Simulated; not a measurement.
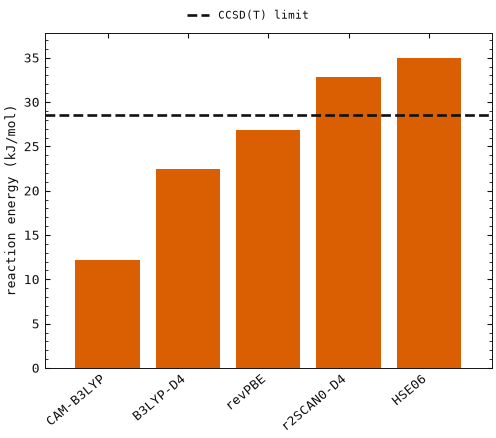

Electronic reaction energy of CH₇SbSi ([CH3][SbH][SiH3]) + H₂O (O) → CH₅OSb ([CH3][SbH][OH]) + SiH₄ ([SiH4]) (SMILES in brackets) at several levels (functionals in def2-TZVPP unless a basis is named), isolated molecules at PBE0-D4 triple-zeta geometries, minima by their frequencies, no zero-point or thermal terms. The line is frozen-core CCSD(T) at the basis limit (MP2 extrapolated from triple and quadruple zeta, plus CCSD(T) less MP2 in a smaller set). No dispersion term is added to CAM-B3LYP, revPBE and HSE06. Core potentials past Kr.

> What do zero-point energy and temperature add?

Zero-point change −4.9 kJ/mol; at 298.15 K and 1 bar the CCSD(T) limit plus thermal terms gives an enthalpy of reaction of 21.1 and a free energy of 25.2 kJ/mol (harmonic PBE0-D4 modes, ideal gas).

> What range do the values span, the line included?

From 12.2 kJ/mol (CAM-B3LYP) to 35.0 kJ/mol (HSE06).

Known limits of this run: outer-core shells are correlated without core-valence functions, which makes the correlated values less sure; spin-orbit coupling is left out, and with Sb it can shift these values.
